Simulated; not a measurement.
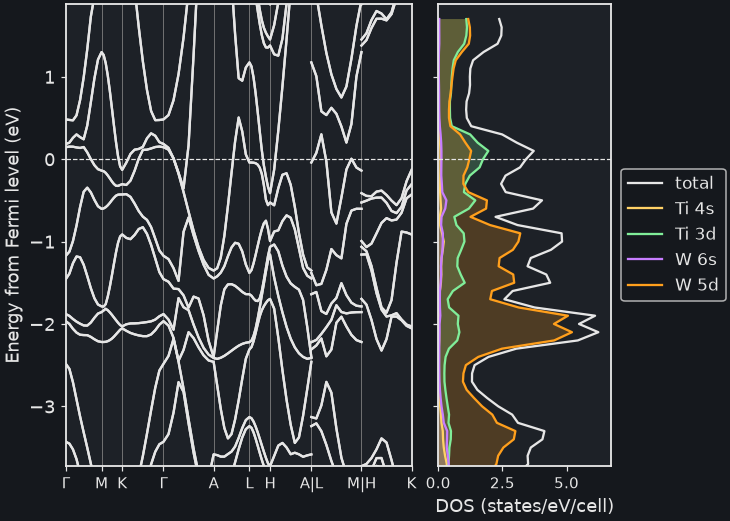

Band structure and density of states. Energies are counted from the Fermi level. The partial curves are projected on Löwdin-orthogonalised atomic shells.

### What lattice type does the k path imply?

A hexagonal (primitive) lattice: the path Γ–M–K–Γ–A–L–H–A|L–M|H–K runs through the special points of its Brillouin zone.

System: TiW₂, space group P-3m1, 3 atoms in the cell.

```yaml
crystal:
  lattice:
    - [4.48584, 0.00000, 0.00000]
    - [-2.24292, 3.88485, 0.00000]
    - [0.00000, 0.00000, 2.77172]
  atoms:
    - { symbol: Ti, position: [0.00000, 0.00000, 0.00000] }
    - { symbol: W, position: [0.33333, 0.66667, 0.34895] }
    - { symbol: W, position: [0.66667, 0.33333, 0.65105] }
```

Method: DFT PBE, spin-orbit coupling, plane waves, PAW, 12×12×16 k mesh, 420 eV cutoff.

### Does this material conduct, going by its bands?

A metal: 4 spinor bands cross the Fermi level along this path (the two partners of a degenerate pair count as two).

### By band count a gap could open at this filling. What closes it?

The last band that the electron count would fill rises to 0.51 eV above the Fermi level between A and L, leaving holes there, and the next band dips to 0.56 eV below it between H and K, holding electrons: an overlap of 1.06 eV.

### What carries the states at the Fermi level?

By projected weight, the states within 0.3 eV of the Fermi level are Ti 3d (55 %) and W 5d (40 %).

The structure is an invented one, so it need not be a known or stable phase.

Run time: the PBE single point with spin-orbit coupling behind this (3 atoms in its input) took 95 s of wall time on one thread of Intel Xeon 6975P-C (Granite Rapids), with a peak memory of 1.1 GiB. Launch command: `dft run input.yaml --threads 1 --pin off --max-ram 2560MiB --backend cpu --events-out ev --progress --plain --runs-dir out`. The host was shared, so the time is rough. The program was a development build.
